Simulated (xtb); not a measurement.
**Run report: C3H9O3STa, geometry relaxation (part 1 of 4)**

The run: geometry relaxation of C3H9O3STa (TaS(OMe)3). Method and program: GFN2-xTB (xtb 6.7.1).

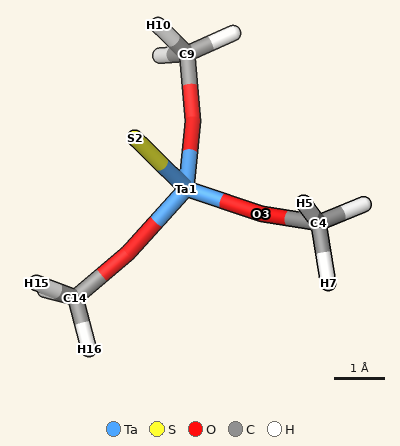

Fig. 1: The starting structure (stick view, seen at a tilt; atoms are numbered from 1 in the order of the input). Sticks mark near contacts. Bond lengths as drawn: C–H 1.03 to 1.23 Å, C–O 1.39 to 1.50 Å, O–Ta 1.75 to 1.82 Å and S–Ta 2.21 Å.

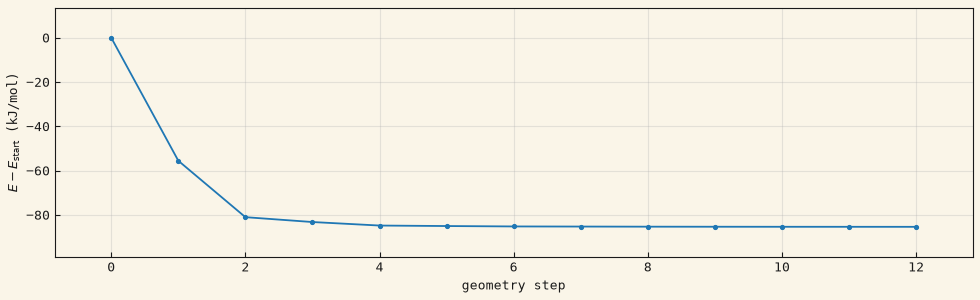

Fig. 2: Progress of the relaxation, step by step (steps are counted from 0).

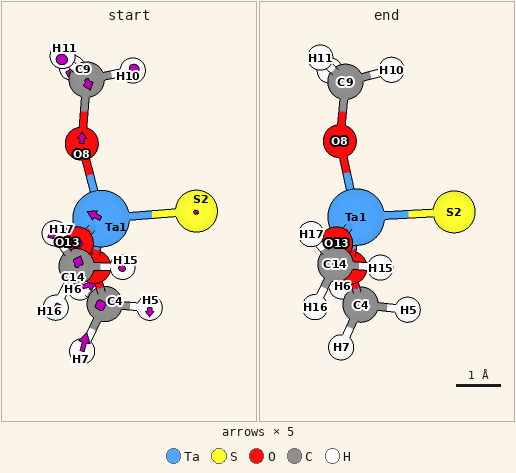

Fig. 3: Before (left) and after (right) the relaxation, at one scale (ball-and-stick view, seen at an oblique angle). The pink arrows give the displacements, magnified 5 times. H7 moves most after the best rigid fit: 0.093 Å. Largest moves by element: H 0.093 Å, Ta 0.076 Å, C 0.075 Å, O 0.065 Å, S 0.021 Å. Distances before and after: C4–H7 1.225 → 1.097 Å, O8–C9 1.497 → 1.388 Å, O3–C4 1.469 → 1.387 Å, Ta1–O3 1.750 → 1.817 Å. Among the angles that change: H5–C4–H6 119.7° → 109.1°, H15–C14–H17 100.2° → 109.0°, O8–C9–H10 103.5° → 108.9°. After 12 geometry steps the energy has fallen by 85.4 kJ/mol. (Atoms are counted from 1 in the order of the input.)

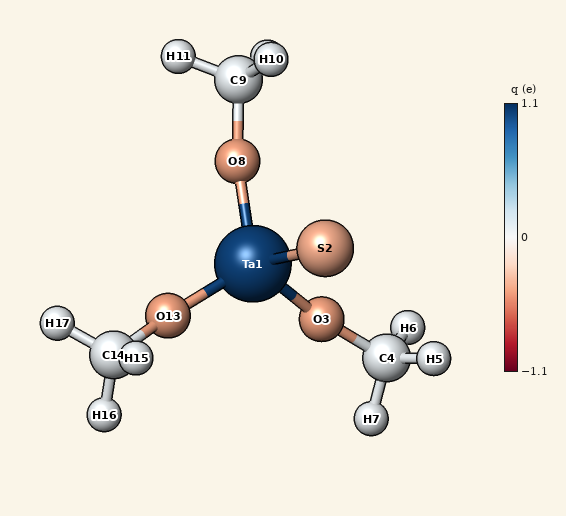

Fig. 4: Mulliken charges, as the colour of each atom (ball-and-stick view, seen at a tilt; atoms are numbered from 1 in the order of the input). By element: Ta +1.02, S −0.40, O −0.44, C +0.06 and H +0.05 to +0.07 e.

The input and output of the run follow.

Input file (mol.coord):
```
$coord
      0.036641789556     -0.092823347242      0.230489895421  ta
     -0.036566200512      0.100495635308      4.400435151065  s
      3.044254300466     -1.326039718911     -0.376792491989  o
      5.675206600215     -2.194312181393     -0.189955270047  c
      6.044005550697     -2.309623269518      1.737508685287  h
      6.874880333172     -1.024760682862     -1.393219482642  h
      5.776420331450     -4.285445316381     -1.179340279856  h
     -0.402095924798      3.207526637634     -0.575421604949  o
     -0.786636293898      5.999974931993     -0.331231195124  c
     -1.007431894299      6.281581919085      1.707424245383  h
     -2.438975022748      6.580177544037     -1.210237301994  h
      0.673630671645      7.020616011903     -1.120229646678  h
     -2.675190788326     -2.046384420357     -0.545318267783  o
     -4.671497466381     -3.730224883705     -0.344308099907  c
     -5.245539571259     -3.998754966014      1.722447568074  h
     -4.410356213219     -5.505792653142     -1.279835915164  h
     -6.464545202471     -2.766407868362     -1.120702078209  h
$end
```

File detailed.inp:
```
$opt
   hessian=swart
$end
```

Run as:
```bash
xtb mol.coord --input detailed.inp --opt normal --gfn2 -P 1 > run.log
```

Log:
```
* xtb version 6.7.1
   ID    Z sym.   atoms
    1   73 ta     1
    2   16 s      2
    3    8 o      3, 8, 13
    4    6 c      4, 9, 14
    5    1 h      5-7, 10-12, 15-17

           -------------------------------------------------
          |                Calculation Setup                |
           -------------------------------------------------

          program call               : xtb mol.coord --input detailed.inp --opt normal --gfn2 -P 1
          coordinate file            : mol.coord
          omp threads                :                     1

           -------------------------------------------------
          |                 G F N 2 - x T B                 |
           -------------------------------------------------

      * Hamiltonian:
        H0-scaling (s, p, d)           1.850000    2.230000    2.230000
        zeta-weighting                 0.500000
      * Dispersion:
        s8                             2.700000
        a1                             0.520000
        a2                             5.000000
        s9                             5.000000
      * Repulsion:
        kExp                           1.500000    1.000000
        rExp                           1.000000
      * Coulomb:
        alpha                          2.000000
        third order                    shell-resolved
        anisotropic                    true
        a3                             3.000000
        a5                             4.000000
        cn-shift                       1.200000
        cn-exp                         4.000000
        max-rad                        5.000000

          ...................................................
          :                      SETUP                      :
          :.................................................:
          :  # basis functions                  53          :
          :  # atomic orbitals                  51          :
          :  # shells                           27          :
          :  # electrons                        50          :
          :  max. iterations                   250          :
          :  Hamiltonian                  GFN2-xTB          :
          :  restarted?                      false          :
          :  GBSA solvation                  false          :
          :  PC potential                    false          :
          :  electronic temp.          300.0000000     K    :
          :  accuracy                    1.0000000          :
          :  -> integral cutoff          0.2500000E+02      :
          :  -> integral neglect         0.1000000E-07      :
          :  -> SCF convergence          0.1000000E-05 Eh   :
          :  -> wf. convergence          0.1000000E-03 e    :
          :  Broyden damping             0.4000000          :
          :  net charge                          0          :
          :  unpaired electrons                  0          :
          ...................................................

 iter      E             dE          RMSdq      gap      omega  full diag
   1    -28.2615621 -0.282616E+02  0.117E+01    2.69       0.0  T
   2    -28.4537693 -0.192207E+00  0.642E+00    4.66       1.0  T
   3    -28.6579750 -0.204206E+00  0.690E+00    2.89       1.0  T
   4    -28.6266929  0.312820E-01  0.613E+00    2.69       1.0  T
   5    -28.6594068 -0.327138E-01  0.268E+00    3.42       1.0  T
   6    -28.6686183 -0.921158E-02  0.465E-01    3.06       1.0  T
   7    -28.6687643 -0.145942E-03  0.477E-01    3.10       1.0  T
   8    -28.6688454 -0.811049E-04  0.139E-01    3.12       1.0  T
   9    -28.6688524 -0.706398E-05  0.305E-02    3.13       1.0  T
  10    -28.6688552 -0.280427E-05  0.184E-02    3.13       1.3  T
  11    -28.6688555 -0.292759E-06  0.718E-03    3.12       3.4  T
  12    -28.6688556 -0.586482E-07  0.107E-03    3.13      22.7  T
  13    -28.6688556 -0.741650E-09  0.394E-04    3.13      61.6  T
  14    -28.6688556 -0.121076E-10  0.141E-04    3.13     172.0  T

   *** convergence criteria satisfied after 14 iterations ***

         #    Occupation            Energy/Eh            Energy/eV
      -------------------------------------------------------------
         1        2.0000           -0.7266029             -19.7719
       ...           ...                  ...                  ...
        19        2.0000           -0.4452341             -12.1154
        20        2.0000           -0.4386783             -11.9370
        21        2.0000           -0.4314074             -11.7392
        22        2.0000           -0.4234530             -11.5227
        23        2.0000           -0.3976547             -10.8207
        24        2.0000           -0.3498565              -9.5201
        25        2.0000           -0.3481684              -9.4741 (HOMO)
        26                         -0.2333080              -6.3486 (LUMO)
        27                         -0.2241306              -6.0989
        28                         -0.1886022              -5.1321
        29                         -0.1571348              -4.2759
        30                         -0.1496147              -4.0712
       ...                                ...                  ...
        51                          1.0404100              28.3110
      -------------------------------------------------------------
                  HL-Gap            0.1148604 Eh            3.1255 eV
             Fermi-level           -0.2907382 Eh           -7.9114 eV

 SCC (total)                   0 d,  0 h,  0 min,  0.022 sec
 SCC setup                      ...        0 min,  0.000 sec (  0.600%)
 Dispersion                     ...        0 min,  0.000 sec (  0.482%)
 classical contributions        ...        0 min,  0.000 sec (  0.149%)
 integral evaluation            ...        0 min,  0.003 sec ( 13.920%)
 iterations                     ...        0 min,  0.011 sec ( 48.356%)
 molecular gradient             ...        0 min,  0.008 sec ( 35.735%)
 printout                       ...        0 min,  0.000 sec (  0.644%)

         :::::::::::::::::::::::::::::::::::::::::::::::::::::
         ::                     SUMMARY                     ::
         :::::::::::::::::::::::::::::::::::::::::::::::::::::
         :: total energy             -28.447642129439 Eh    ::
         :: gradient norm              0.182441353149 Eh/a0 ::
         :: HOMO-LUMO gap              3.125511351691 eV    ::
         ::.................................................::
         :: SCC energy               -28.668794051756 Eh    ::
         :: -> isotropic ES            0.104107066030 Eh    ::
         :: -> anisotropic ES         -0.006505541319 Eh    ::
         :: -> anisotropic XC          0.008254846746 Eh    ::
         :: -> dispersion             -0.011377324670 Eh    ::
         :: repulsion energy           0.221151922317 Eh    ::
         :: add. restraining           0.000000000000 Eh    ::
         :: total charge               0.000000000000 e     ::
         :::::::::::::::::::::::::::::::::::::::::::::::::::::

      -----------------------------------------------------------
     |                   =====================                   |
     |                        A N C O P T                        |
     |                   =====================                   |
     |               Approximate Normal Coordinate               |
     |                Rational Function Optimizer                |
      -----------------------------------------------------------
      -----------------------------------------------------------
     |                   =====================                   |
     |                        A N C O P T                        |
     |                   =====================                   |
     |               Approximate Normal Coordinate               |
     |                Rational Function Optimizer                |
      -----------------------------------------------------------

          ...................................................
          :                      SETUP                      :
          :.................................................:
          :   optimization level            normal          :
          :   max. optcycles                   200          :
          :   ANC micro-cycles                  20          :
          :   degrees of freedom                45          :
          :.................................................:
          :   RF solver                   davidson          :
          :   write xtbopt.log                true          :
          :   linear?                        false          :
          :   energy convergence         0.5000000E-05 Eh   :
          :   grad. convergence          0.1000000E-02 Eh/α :
          :   maxmium RF displ.          1.0000000          :
          :   Hlow (freq-cutoff)         0.1000000E-01      :
          :   Hmax (freq-cutoff)         5.0000000          :
          :   S6 in model hess.         20.0000000          :
          ...................................................

generating ANC from exact Hessian ...
Using Swart-Hessian
 Shifting diagonal of input Hessian by    1.5416352656154372E-003
 Lowest  eigenvalues of input Hessian
    0.000000    0.000000    0.000000    0.000000    0.000000    0.000000
    0.010000    0.010437    0.011039    0.034500    0.035302    0.068077
    0.162020    0.174894    0.182471    0.183164    0.193109    0.208038
 Highest eigenvalues
    1.384735    1.604907    1.647510    1.752783    2.013237    2.077323

........................................................................
.............................. CYCLE    1 ..............................
........................................................................

 iter      E             dE          RMSdq      gap      omega  full diag
   1    -28.6688556 -0.286689E+02  0.687E-05    3.13       0.0  T
   2    -28.6688556  0.147793E-11  0.109E-04    3.13     222.6  T
   3    -28.6688556 -0.121254E-10  0.328E-05    3.13     739.2  T
     SCC iter.                  ...        0 min,  0.003 sec
     gradient                   ...        0 min,  0.007 sec
 * total energy  :   -28.4476421 Eh     change       -0.6578915E-10 Eh
   gradient norm :     0.1824411 Eh/α   predicted     0.0000000E+00 (-100.00%)
   displ. norm   :     0.1881552 α      lambda       -0.2826565E-01
   maximum displ.:     0.0749433 α      in ANC's #34, #7, #37, ...

........................................................................
.............................. CYCLE    2 ..............................
........................................................................

 iter      E             dE          RMSdq      gap      omega  full diag
   1    -28.6728400 -0.286728E+02  0.417E-01    3.02       0.0  T
   2    -28.6728983 -0.582638E-04  0.240E-01    3.06       1.0  T
   3    -28.6729926 -0.943673E-04  0.258E-01    3.02       1.0  T
   4    -28.6730159 -0.232951E-04  0.869E-02    3.02       1.0  T
   5    -28.6730338 -0.178863E-04  0.394E-02    3.04       1.0  T
   6    -28.6730346 -0.796224E-06  0.123E-02    3.03       2.0  T
   7    -28.6730347 -0.679722E-07  0.316E-03    3.03       7.7  T
   8    -28.6730347 -0.211509E-07  0.602E-04    3.03      40.3  T
   9    -28.6730347 -0.336797E-10  0.234E-04    3.03     103.6  T
     SCC iter.                  ...        0 min,  0.007 sec
     gradient                   ...        0 min,  0.011 sec
 * total energy  :   -28.4687985 Eh     change       -0.2115637E-01 Eh
   gradient norm :     0.0989878 Eh/α   predicted    -0.1463316E-01 ( -30.83%)
   displ. norm   :     0.2124350 α      lambda       -0.1751515E-01
   maximum displ.:     0.0873985 α      in ANC's #34, #42, #43, ...

........................................................................
.............................. CYCLE    3 ..............................
........................................................................

 iter      E             dE          RMSdq      gap      omega  full diag
   1    -28.6790632 -0.286791E+02  0.567E-01    2.89       0.0  T
   2    -28.6791299 -0.666425E-04  0.364E-01    2.96       1.0  T
   3    -28.6794206 -0.290725E-03  0.350E-01    2.89       1.0  T
   4    -28.6794348 -0.141707E-04  0.171E-01    2.89       1.0  T
   5    -28.6794843 -0.495071E-04  0.448E-02    2.91       1.0  T
   6    -28.6794854 -0.109477E-05  0.152E-02    2.91       1.6  T
   7    -28.6794854 -0.542969E-07  0.521E-03    2.91       4.7  T
   8    -28.6794855 -0.566662E-07  0.696E-04    2.91      34.8  T
   9    -28.6794855 -0.921396E-10  0.471E-04    2.91      51.5  T
     SCC iter.                  ...        0 min,  0.008 sec
     gradient                   ...        0 min,  0.007 sec
 * total energy  :   -28.4784980 Eh     change       -0.9699507E-02 Eh
   gradient norm :     0.0297699 Eh/α   predicted    -0.9152796E-02 (  -5.64%)
   displ. norm   :     0.0530846 α      lambda       -0.1086241E-02
   maximum displ.:     0.0179940 α      in ANC's #3, #15, #9, ...

........................................................................
.............................. CYCLE    4 ..............................
........................................................................
```

The xtb run behind this (17 atoms in its input) needed 0.31 s of wall time on one thread of AMD EPYC 7R43 (Zen 3). The host was shared with other jobs.
